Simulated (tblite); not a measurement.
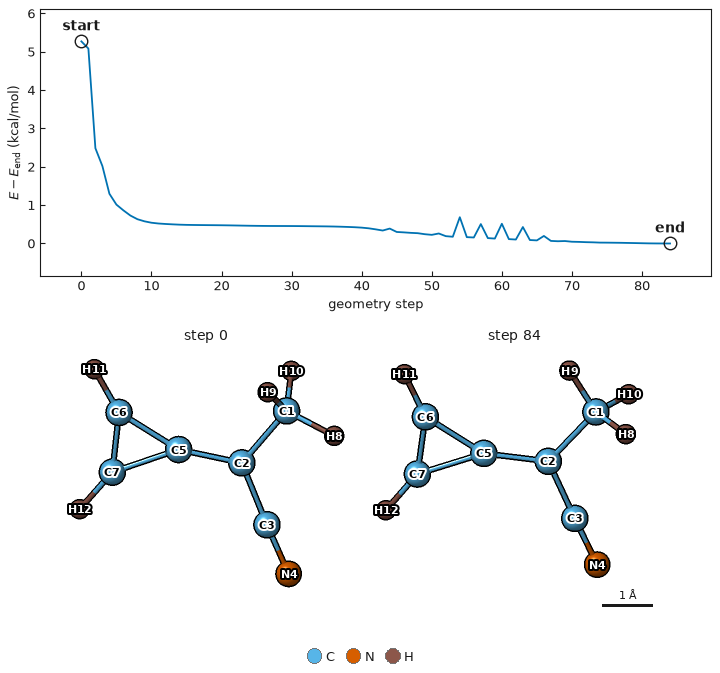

First and last geometry of a relaxation of C$_{6}$H$_{5}$N, with the history of the run. The picture is a ball-and-stick view, seen at a tilt.

Theory: GFN2-xTB geometry optimisation, gas phase (tblite). 

Q: Read the history and describe the run.

A: It converged. H10 moves most after the best rigid fit: 0.77 Å. Largest moves by element: H 0.77 Å, N 0.26 Å, C 0.17 Å. Some distances before and after: C2–C3 1.444 → 1.409 Å, C1–H8 1.115 → 1.090 Å, C5–C7 1.466 → 1.444 Å, C3–N4 1.169 → 1.149 Å. Bond angles that change, for instance: C1–C2–C5 116.2° → 123.3°, C2–C5–C7 146.4° → 153.0°, C2–C5–C6 158.9° → 152.4°. Among other motions, torsion angles change about C1–C2 by about 45°. The energy falls by 5.27 kcal/mol in 84 geometry steps.

```json
{"step": "0", "E − E(0), kcal/mol": "0.00"}
{"step": "1", "E − E(0), kcal/mol": "-0.19"}
{"step": "2", "E − E(0), kcal/mol": "-2.79"}
{"step": "3", "E − E(0), kcal/mol": "-3.25"}
{"step": "4", "E − E(0), kcal/mol": "-3.97"}
{"step": "5", "E − E(0), kcal/mol": "-4.26"}
{"step": "6", "E − E(0), kcal/mol": "-4.41"}
{"step": "7", "E − E(0), kcal/mol": "-4.54"}
{"step": "8", "E − E(0), kcal/mol": "-4.64"}
{"step": "9", "E − E(0), kcal/mol": "-4.69"}
{"step": "10", "E − E(0), kcal/mol": "-4.73"}
{"step": "14", "E − E(0), kcal/mol": "-4.78"}
{"step": "18", "E − E(0), kcal/mol": "-4.79"}
{"step": "22", "E − E(0), kcal/mol": "-4.80"}
{"step": "26", "E − E(0), kcal/mol": "-4.81"}
{"step": "29", "E − E(0), kcal/mol": "-4.82"}
{"step": "33", "E − E(0), kcal/mol": "-4.82"}
{"step": "37", "E − E(0), kcal/mol": "-4.83"}
{"step": "41", "E − E(0), kcal/mol": "-4.88"}
{"step": "45", "E − E(0), kcal/mol": "-4.97"}
{"step": "49", "E − E(0), kcal/mol": "-5.03"}
{"step": "53", "E − E(0), kcal/mol": "-5.10"}
{"step": "57", "E − E(0), kcal/mol": "-4.77"}
{"step": "61", "E − E(0), kcal/mol": "-5.16"}
{"step": "65", "E − E(0), kcal/mol": "-5.19"}
{"step": "68", "E − E(0), kcal/mol": "-5.21"}
{"step": "72", "E − E(0), kcal/mol": "-5.24"}
{"step": "76", "E − E(0), kcal/mol": "-5.25"}
{"step": "80", "E − E(0), kcal/mol": "-5.26"}
{"step": "84", "E − E(0), kcal/mol": "-5.27"}
```

The GFN2-xTB geometry optimisation behind this (12 atoms in its input) took 1 s (wall time) on one thread of AMD EPYC, with a peak memory of 0.18 GiB. The host was shared with other jobs.
